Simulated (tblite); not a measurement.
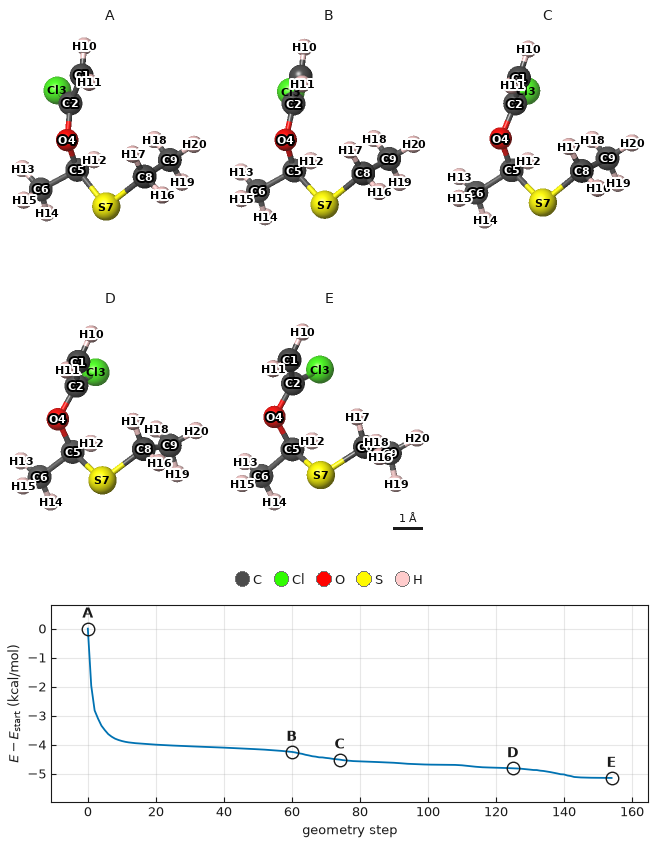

Frames of a relaxation of C6H11ClOS, marked on the history of the run. The picture is a ball-and-stick view, seen at a tilt.

These are results of GFN2-xTB geometry optimisation, gas phase (tblite), not measurements. 

### What happens along the run?

The largest move after the best rigid fit is that of Cl3, 1.60 Å. By element the largest moves are Cl 1.60 Å, H 1.26 Å, S 0.68 Å, C 0.59 Å, O 0.58 Å. Near-neighbour distances that change, for instance: C2–O4 1.376 → 1.337 Å, O4–C5 1.439 → 1.411 Å, C1–H11 1.089 → 1.074 Å, C6–H13 1.102 → 1.088 Å. Among the angles between lasting bonds that change: Cl3–C2–O4 122.8° → 116.4°, C2–O4–C5 115.3° → 121.0°, C1–C2–O4 119.4° → 123.5°. Among other motions, groups turn about O4–C5 by about 50°, C5–S7 by about 25°. The energy falls by 5.15 kcal/mol in 154 geometry steps. Cost: 5.8 s on 1 thread of Intel(R) Xeon(R) Processor @ 2.50GHz (shared host). From step 0 to 60: Cl3 moves most (0.51 Å), energy −4.25 kcal/mol. From step 60 to 74: Cl3 moves most (0.58 Å), energy −0.26 kcal/mol. From step 74 to 125: H17 moves most (0.37 Å), energy −0.30 kcal/mol. From step 125 to 154: H18 moves most (0.50 Å), energy −0.33 kcal/mol.

```json
{"step": "0", "E − E(0), kcal/mol": "0.00"}
{"step": "1", "E − E(0), kcal/mol": "-1.97"}
{"step": "2", "E − E(0), kcal/mol": "-2.82"}
{"step": "3", "E − E(0), kcal/mol": "-3.10"}
{"step": "4", "E − E(0), kcal/mol": "-3.34"}
{"step": "5", "E − E(0), kcal/mol": "-3.50"}
{"step": "6", "E − E(0), kcal/mol": "-3.63"}
{"step": "7", "E − E(0), kcal/mol": "-3.72"}
{"step": "8", "E − E(0), kcal/mol": "-3.79"}
{"step": "9", "E − E(0), kcal/mol": "-3.84"}
{"step": "10", "E − E(0), kcal/mol": "-3.87"}
{"step": "18", "E − E(0), kcal/mol": "-3.98"}
{"step": "25", "E − E(0), kcal/mol": "-4.03"}
{"step": "33", "E − E(0), kcal/mol": "-4.07"}
{"step": "40", "E − E(0), kcal/mol": "-4.10"}
{"step": "48", "E − E(0), kcal/mol": "-4.15"}
{"step": "55", "E − E(0), kcal/mol": "-4.20"}
{"step": "63", "E − E(0), kcal/mol": "-4.31"}
{"step": "71", "E − E(0), kcal/mol": "-4.47"}
{"step": "78", "E − E(0), kcal/mol": "-4.56"}
{"step": "86", "E − E(0), kcal/mol": "-4.60"}
{"step": "93", "E − E(0), kcal/mol": "-4.65"}
{"step": "101", "E − E(0), kcal/mol": "-4.69"}
{"step": "109", "E − E(0), kcal/mol": "-4.70"}
{"step": "116", "E − E(0), kcal/mol": "-4.78"}
{"step": "124", "E − E(0), kcal/mol": "-4.81"}
{"step": "131", "E − E(0), kcal/mol": "-4.87"}
{"step": "139", "E − E(0), kcal/mol": "-5.02"}
{"step": "146", "E − E(0), kcal/mol": "-5.13"}
{"step": "154", "E − E(0), kcal/mol": "-5.15"}
```
